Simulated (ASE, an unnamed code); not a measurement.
# A ladder of settings on 60-degree dislocation dipole in AlN (shuffle set) (120 atoms), part 3 of 3

One fixed geometry of 60-degree dislocation dipole in AlN (shuffle set) (120 atoms) is solved on a ladder of settings. A setting counts as converged where the r.m.s. difference of forces stays under 1 % of the r.m.s. force.

unnamed code; Kohn-Sham DFT, PBE, PAW (set soft_2), plane waves.

The cell: 60 Al and 60 N. The cell is under 6 Å thick along one periodic direction. The host structure and its lattice constant were typed by rule, without a check against the phase diagram.

So far. Step 7 (Functional r2SCAN (500 eV)): Forces differ from the reference by 61 meV/Å r.m.s., 6.6 % of their size; the pressure by -4.5 GPa. It took 2.7 min and 19 cycles; the reference's time can't be set against it, since the two runs asked for unlike analyses. Step 8 (Γ point alone): Forces differ from the reference by 759 meV/Å r.m.s., 82 % of their size, far over a tolerance of 1 %; the energy by +895 meV/atom and the pressure by +6.3 GPa. The setting is coarser than the default on purpose.

## 9. Support functions medium

The cell is solved in localised support functions. The level medium gives here a grid of 144×72×18 points and a radius of 3.46 Å.

This step: Kohn-Sham DFT, PBE, PAW (set soft_2), localised support functions (medium) (unnamed code).

Input file input.yaml:

```yaml
crystal:
  lattice:
    - [26.82191, 0.0, 0.0]
    - [1.3411, 15.17277, -0.77425]
    - [0.0, 0.0, 3.09713]
  atoms:
    [... the 120 atom lines of step 2 ...]
kpoints:
  mp_grid: { grid: [1, 1, 5] }
hamiltonian:
  xc: pbe
scf:
  occupations: { method: gaussian, width: 0.025 }
  eigensolver: { kind: { support_functions: { accuracy: medium } } }
  max_iter: 150
output:
  forces: true
  stress: true
```

Started as:

```bash
$ dft run input.yaml --threads 4 --pin off --max-ram 8192MiB --backend cpu --events-out ev --progress --plain --runs-dir out
```

Numbers of over 12 decimals in the logs are rounded to 6 here.

The program printed:

```text
Warning: scf.eigensolver.kind.support_functions: disabling space-group detection — the functions' gradient is summed over unrotated k-points, so no spatial operation reduces the k-mesh or symmetrises the density; time reversal is kept, so that k and −k are solved as one point where they differ and the mesh holds both, and exact exchange and, on two spinor components, a DFT+U term hold to it where the run has them: [...]
settings of this run that can trade accuracy for cost: scf.eigensolver.kind.support_functions [...]
[...]
Crystal: 120 atoms, lattice volume = 1260.416 Å³
Basis set: ecut = 420 eV, 24609 PW (Γ), exchange–correlation on 384×216×48 points (8 copies of the dense FFT grid, shifted against one another)
Bands: 288, of which v1, the nominal top of the filled ones, is band 240 counted from 1 (239 counted from 0)
Symmetry: 1 space group operations
k-points: 3 of 5 (time reversal used)
[...]
Eigensolver: Support functions (medium, 144×72×18 points, laid for a spacing of at most 0.212739 Å, radius 3.455319 Å, 1 species' potentials softened for the grid, 2 wholly corrected for its errors in the mean over positions, 2 with the egg-box correction, energy correction by stochastic trace)
[...]
SCF iter   1: F=—  HF=-55453.083577 eV  |F-HF|=—  |Δ(HF+E_count)|=         —  Δρ=1.40e-1  dr2=3.05e2  ethr=1.00e-1
[...]
SCF iter  19: F=—  HF=-55436.314967 eV  |F-HF|=—  |Δ(HF+E_count)|=   8.75e-4  Δρ=2.32e-5  dr2=1.29e-5  ethr=5.23e-8  κ⁻¹=3.2e-7(r=7)
SCF iter  20: F=-55436.315764 eV  HF=-55436.315766 eV  |F-HF|=1.69e-6  |Δ(HF+E_count)|=   7.99e-4  Δρ=4.30e-6  dr2=1.78e-6  ethr=2.68e-9
SCF 1 converged in 20 iterations: F = -55436.343676 eV  dr2 = 1.78e-6
[...]
SCF converged after 20 iterations
Stability not checked: this state was not tested for a lower state beside it, because the mixer in use, unlike msr1, does not test its closes by its own steps (another_mixer; see scf.mixing.algorithm and scf.lower_state_search)
Free energy (F): -55436.343676 eV
[...]
Internal energy: -55436.336074 eV  (E = F + TS)
E sigma→0 (E₀):  -55436.339875 eV
Entropy (-TS):   -0.007603 eV (-0.063 meV/atom)
Fermi energy:    8.658485 eV
[...]
Σ components = -55436.343676   (vs F -55436.343676, Δ=0.00e0)
--- Forces (eV/Å), atoms counted from 1 ---
  atom   1  Al    -0.72155441     0.67643717     0.34460446
  atom   2  N      0.95482685    -0.41439129     0.43642517
  atom   3  Al    -0.89194177     0.44405148    -0.18121870
  atom   4  N      1.16276525    -0.80211582     0.60871774
[...]
atom 120  N     -0.38561337     0.21917877     0.00586881
  max |Σ_I F_I| component: 1.89e-3 eV/Å
--- Stress (GPa, compression-positive) ---
        4.973310       0.862265       0.325794
        0.862296       6.829224       1.637372
        0.325796       1.637369       4.130817
  P = ⅓ Tr σ = 5.3111 GPa (53.111 kbar)
--- Band table (eV) ---
[...]
guard bands above this table: 41 of the run's 288 bands (output.publish_guard_bands: true publishes all)
[...]
```

It took 3.1 min on 4 threads of Intel Xeon 6975P-C (Granite Rapids), shared host; peak memory 2.8 GiB.

The program notes that the band table was not solved further than the SCF left it and it switched symmetry off.

Keys that differ from the reference: support_functions.accuracy = "medium" and scf.max_iter = 150.

Forces differ from the reference by 0.46 meV/Å r.m.s., 0.049 % of their size, well within a tolerance of 1 %; the energy by -2.9 meV/atom. It took 3.1 min and 20 cycles; the reference's time can't be set against it, since the two runs asked for unlike analyses.

## 10. All settings compared

Differences are against the plane-wave reference (Kohn-Sham DFT, PBE, PAW (set soft_2), plane waves), whose r.m.s. force component is 0.925 eV/Å. Energies are set beside the reference only for runs with its functional, potentials and electron count. The program adds a Pulay correction for the finite basis to its stress, so pressure follows the cutoff otherwise than in a code without one. Times are for 4 threads of Intel Xeon 6975P-C (Granite Rapids), shared host. The reference's time includes the DOS and grids, which some other runs skip.

```tsv
run	Δ force, r.m.s. (meV/Å)	share of r.m.s. force (%)	Δ energy (meV/atom)	Δ pressure (GPa)	cycles	time	host memory (GiB)
reference	-	-	-	-	24	79 s	5.3
cutoff 200 eV	136	14.7	1836	11.8	21	35 s	2.3
spin polarised	35.0	3.78	-0.508	-4.0e-4	34	3 min	5.2
k-mesh 2×2×6	5.88	0.635	-0.971	-0.0062	17	7 min	5.9
cutoff 600 eV	0.319	0.0344	-2.51	-0.0129	23	2.6 min	5.4
functional r2SCAN (500 eV)	61.1	6.61	-	-4.53	19	2.7 min	5.6
Γ point alone	759	82.1	895	6.25	24	19 s	1.7
support functions medium	0.455	0.0492	-2.87	-0.0082	20	3.1 min	2.8
```

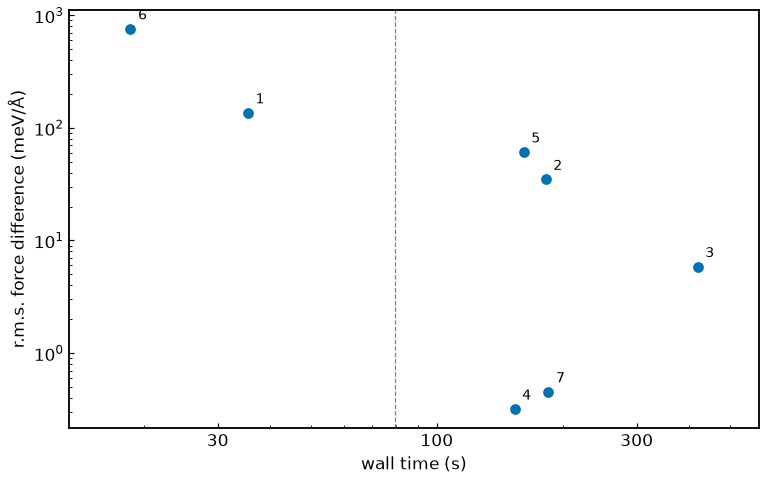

Force difference from the reference against wall time; the dashed line marks the reference's time. Points: 1 cutoff 200 eV; 2 spin polarised; 3 k-mesh 2×2×6; 4 cutoff 600 eV; 5 functional r2SCAN (500 eV); 6 Γ point alone; 7 support functions medium.

## 11. The reference in detail

With the settings judged, the reference run is read for its physics.

Neighbours are counted within 2.48 Å (Al-N).

Length of the force by element and coordination:

```tsv
element	coordination	atoms	mean length of the force (eV/Å)	spread	least	most
Al	all	60	1.28	0.976	0.133	4.12
Al	3	1	3.51	0	3.51	3.51
Al	4	58	1.23	0.942	0.133	4.12
Al	5	1	2.07	0	2.07	2.07
N	all	60	1.28	0.948	0.135	4.38
```

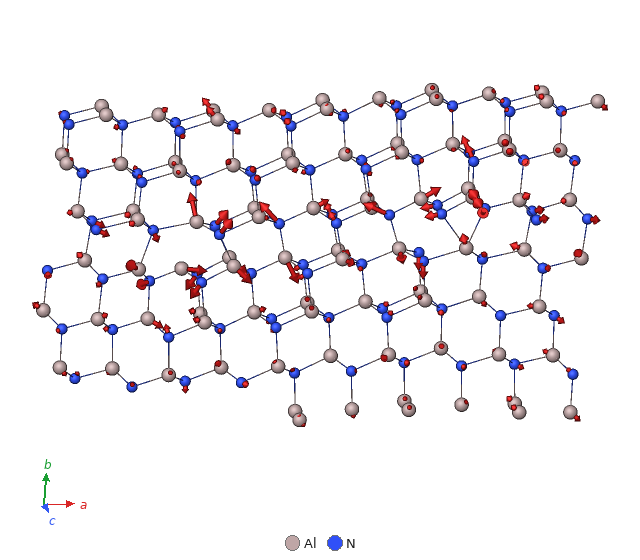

Forces as arrows; the longest in the cell is 4.38 eV/Å. Drawn is a slice 4 Å thick, seen along the normal of the ab plane. Bonds to atoms that aren't drawn are left out.

Löwdin charges by element and coordination (they lack the spilled electrons, 0.031 e an atom on average):

```tsv
element	coordination	atoms	mean charge (e)	spread	least	most
Al	all	60	1.07	0.0215	0.963	1.10
Al	3	1	1.02	0	1.02	1.02
Al	4	58	1.07	0.0206	0.963	1.10
Al	5	1	1.09	0	1.09	1.09
N	all	60	-1.01	0.0248	-1.09	-0.915
```

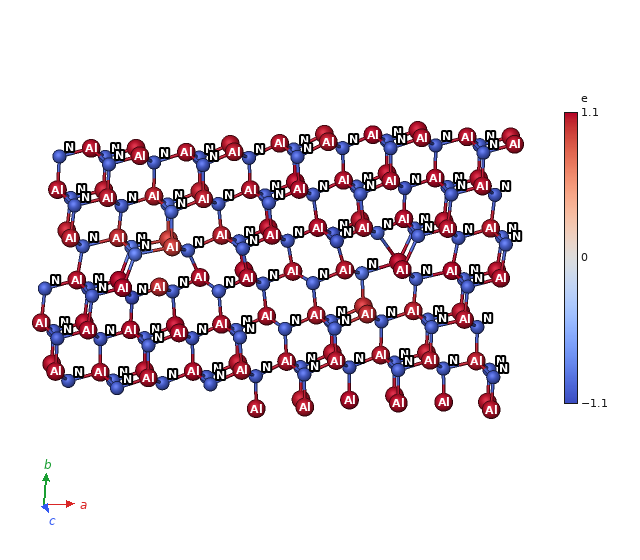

Atoms coloured by Löwdin charge. Drawn is a slice 4 Å thick, seen along the normal of the ab plane.

Density of states as counts of states in windows of 1 eV (from the Fermi level), total and the larger projections:

```tsv
from (eV)	to (eV)	total	N p	Al p	Al s	N s
-14	-13	22.2	0.1	5.7	0.9	15.4
-13	-12	2.9	0.1	0.6	0.1	2.1
-12	-9	0.0	0.0	0.0	0.0	0.0
-9	-8	3.3	1.8	0.7	0.6	0.1
-8	-7	17.8	10.9	3.6	2.7	0.5
-7	-6	48.4	31.0	8.2	7.0	2.0
-6	-5	47.9	32.1	7.6	5.5	2.3
-5	-4	52.5	38.9	8.3	3.3	1.6
-4	-3	79.4	63.8	11.1	2.6	1.1
-3	-2	76.0	65.6	7.9	1.1	0.4
-2	-1	28.8	25.9	2.0	0.2	0.1
-1	0	6.1	5.0	0.6	0.1	0.2
0	1	2.0	0.8	0.6	0.2	0.2
1	2	3.5	0.3	2.0	0.1	0.5
2	3	11.0	1.6	5.6	0.6	1.7
3	4	24.8	4.6	12.2	1.2	3.6
4	5	38.3	7.8	18.1	2.2	5.3
```

Between -18 and -14 eV lie 95 more states.

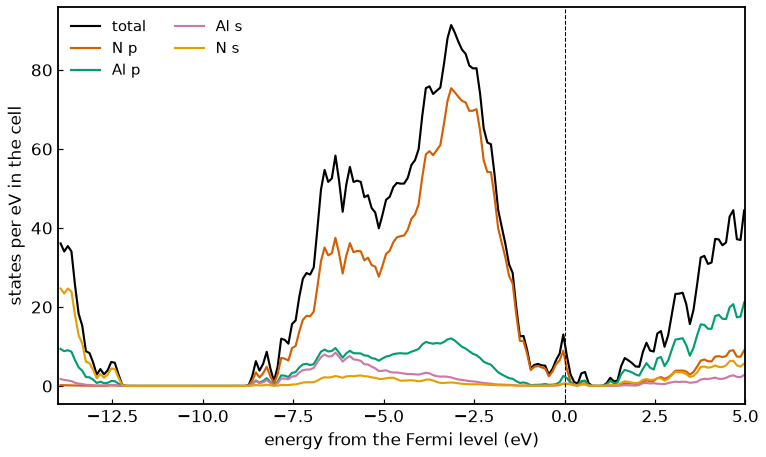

Total and projected density of states, with the broadening of the input.

The levels nearest the highest filled one (over half full), pooled over k-points and spins:

```tsv
level less the highest filled one (eV)	occupation
-0.594	2
-0.473	2
-0.241	2
-0.205	2
-0.0376	2
0	1.99
0.0492	0.825
0.0611	0.371
0.216	0
0.568	0
1.32	0
1.63	0
```

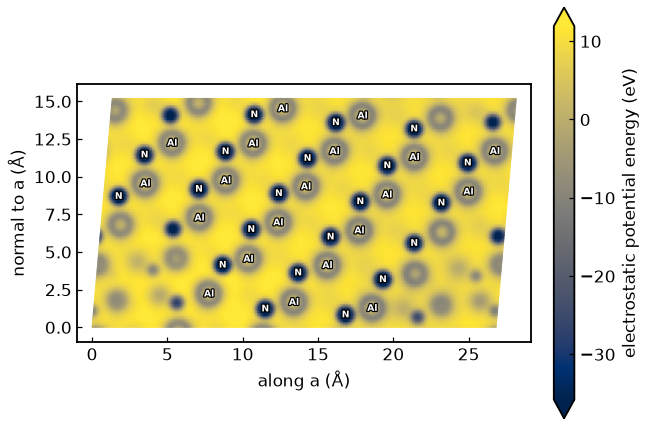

Electrostatic potential energy in the ab plane at fractional z = 0.087, with atoms of Al and N within 0.2 Å of it. With pseudopotentials it is smooth inside the atoms' cores, unlike the true potential. The map starts off the cell's origin, so that atoms lie inside it.

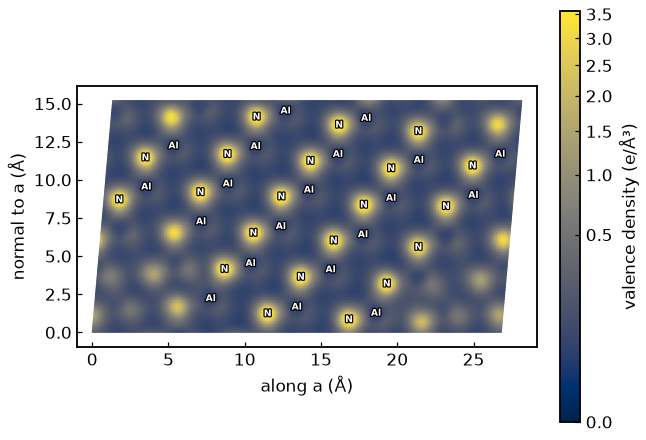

Valence density in the ab plane at fractional z = 0.087, with atoms of Al and N within 0.2 Å of it. It is the smooth field of the valence electrons, not physical close to the nuclei. The map starts off the cell's origin, so that atoms lie inside it. The colour scale is stretched toward low values.

Mean Löwdin charges: Al +1.07, N -1.01 e (they miss 0.78 % of the electrons, so they add up to more than the cell's charge). Within 0.4 eV of the Fermi level the largest share is N p (71 % of the projected weight).

## 12. Distances and neighbours

Bonds and neighbours are counted at the geometry of the runs.

Density 3.24 g/cm³, 10.50 Å³ an atom.

g(r), total and by pair (bins of 0.2 Å):

```tsv
r (Å)	total	Al-Al	Al-N	N-N
1.60	0.02	0.00	0.05	0.00
1.80	2.49	0.00	4.98	0.00
2.00	2.04	0.00	4.08	0.00
2.20	0.08	0.00	0.15	0.00
2.40	0.04	0.05	0.03	0.05
2.60	0.04	0.04	0.02	0.08
2.80	0.15	0.25	0.02	0.32
3.00	2.86	5.69	0.03	5.70
3.20	2.09	4.11	0.15	3.98
3.40	0.40	0.25	0.53	0.29
3.60	2.48	0.09	4.91	0.04
3.80	0.89	0.04	1.74	0.04
4.00	0.15	0.09	0.18	0.14
4.20	0.36	0.71	0.05	0.65
4.40	0.73	1.29	0.14	1.34
4.60	0.72	0.44	1.00	0.45
4.80	1.35	0.13	2.58	0.11
5.00	0.47	0.33	0.60	0.33
5.20	0.97	1.75	0.16	1.80
5.40	2.02	3.74	0.36	3.62
5.60	1.31	0.83	1.75	0.92
5.80	0.93	0.31	1.58	0.29
6.00	0.49	0.55	0.43	0.55
6.20	1.02	1.45	0.59	1.47
6.40	1.27	0.58	1.93	0.61
6.60	1.07	0.44	1.73	0.40
6.80	0.98	1.55	0.43	1.48
7.00	0.99	1.39	0.57	1.44
```

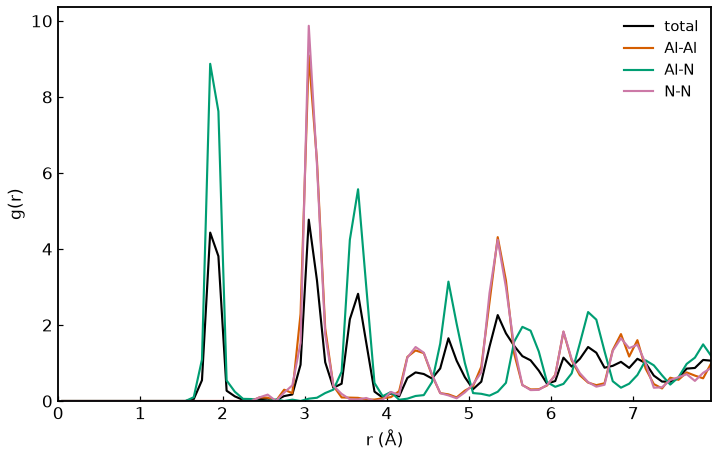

Pair distribution functions.

Bonds by pair of elements; cutoffs follow the first minimum of g(r), held within bounds set by covalent radii, and pairs that aren't listed don't count as bonded:

```tsv
pair A-B	cutoff (Å)	bonds	mean length (Å)	spread (Å)	shortest (Å)	B about A	A about B
Al-N	2.48	240	1.90	0.076	1.69	4	4
```

How many atoms have how many bonded neighbours:

```tsv
element	mean	3	4	5
Al	4	1	58	1
N	4	0	60	0
```

Bond angles (no mean is given where the spread exceeds 20°):

```tsv
angle	count	mean (°)	spread (°)
N-Al-N	361	109	5.4
Al-N-Al	360	109	4.2
```

Bond length by coordination (bonds to H left out):

```tsv
element	coordination	atoms	mean bond length (Å)
Al	3	1	1.79
Al	4	58	1.90
Al	5	1	2.11
```

Rings of the network by King's shortest-path rule, up to 12 atoms, one path for each pair of neighbours; H, halogens, alkali and alkaline-earth atoms are left out, and the last column divides by all other atoms, bonded or not:

```tsv
ring size (atoms)	rings	per network atom
4	1	0.008
6	238	1.98
8	3	0.025
```

Counting bonds as in the table, 97 % of Al atoms have 4 and all N atoms have 4 bonded neighbours. The N-Al-N angle averages 109° with a spread of 5°. Rings of 6 atoms are the most common (98 % of those counted); sizes run from 4 to 8.

Local excerpt of 8 atoms (numbers count through the whole input) about N76, which bears the longest force; x, y, z are measured from there.

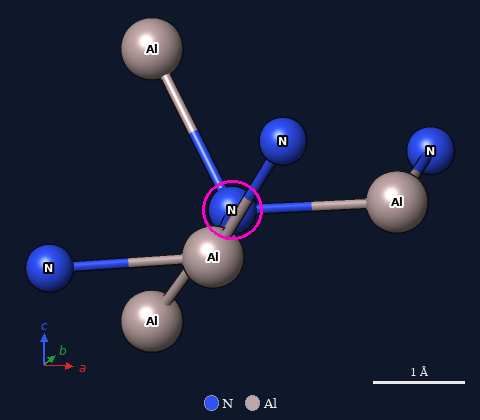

The atoms of the table, within 3.0 Å (arrows a, b, c point along x, y, z); some may hide others; the central atom is ringed.

```tsv
atom	x	y	z	distance (Å)	bonds	Löwdin charge (e)	Fx	Fy	Fz (eV/Å)
N76	0.00	0.00	0.00	0.00	4	-1.02	-2.90	3.25	0.51
Al63	0.30	-1.69	-0.13	1.72	4	1.09	1.81	-3.60	-0.36
Al77	1.67	0.76	0.04	1.84	4	1.08	1.74	0.94	-0.10
Al89	-1.11	0.57	-1.47	1.93	4	1.04	0.76	-0.12	-0.05
Al89	-1.11	0.57	1.63	2.05	4	1.04	0.76	-0.12	-0.05
N62	-1.35	-2.47	-0.19	2.82	4	-1.00	-1.24	-0.29	0.04
N50	1.29	-2.26	1.39	2.95	4	-1.01	-1.00	-0.54	0.00
N78	1.47	2.65	0.18	3.04	4	-1.01	-0.78	-0.29	-0.09
```

The column of bonds counts only the pairs Al-N within 2.48 Å; other neighbours, such as metal atoms beside each other in a compound, aren't counted, and periodic images can show an atom twice.

## 13. What came out

```json
{
 "free energy per atom": "-461.9667 eV/atom",
 "density": "3.24 g/cm³",
 "pressure": "5.319 GPa",
 "r.m.s. force component": "0.9249 eV/Å",
 "wall time of the 8 DFT runs": "21 min"
}
```

What this shows: Tightening the reference moves its forces by 0.034 % with a cutoff of 600 eV and 0.64 % with the k-mesh 2×2×6, within the tolerance. Of the other numerical variants, support functions medium (0.049 %) stays within 1 % of the reference; cutoff 200 eV (15 %) and Γ point alone (82 %) lie over 1 %. Among the changes of functional, dispersion, potentials or spin set against this reference, functional r2SCAN (500 eV) moves the forces most, by 61 meV/Å r.m.s. (6.6 %). At 120 atoms the run with support functions medium takes roughly 2.3 times the time of plane waves (whose run also made extra analyses, so the like-for-like ratio is larger), in 20 SCF cycles against 24. Differences between support functions and plane waves include what basis error the plane-wave run still has.

In the run with spin polarised: the cell holds a total moment of 0.759 μB. In the reference run: 2 levels are partly filled by over 2 % (on the run's k-points), and the list of levels jumps by 0.76 eV between +0.57 and +1.32 eV: the Fermi level sits among few, sparse states, as at a band edge, among defect levels or in a metal whose levels bunch into shells on a coarse mesh. Counting bonds as in the table, 97 % of Al atoms have 4 and all N atoms have 4 bonded neighbours.

Caveats: In the spin-polarised runs the search for a state of lower energy was switched off. The geometry was built by rule, was displaced at random and isn't relaxed at this level: its force components are 0.92 eV/Å r.m.s. The pressure of 5.3 GPa belongs to a cell and atoms that aren't relaxed at this level.

[Logs are printed without paths, hosts, clocks, repeated set-up lines and the standing remarks that a program may print on its own settings, such as how far it seeks lower states.]

[Hosts, paths, dates, database ids (printed as entryN), source tags and the programs' standing remarks are cut or masked in the printed files.]
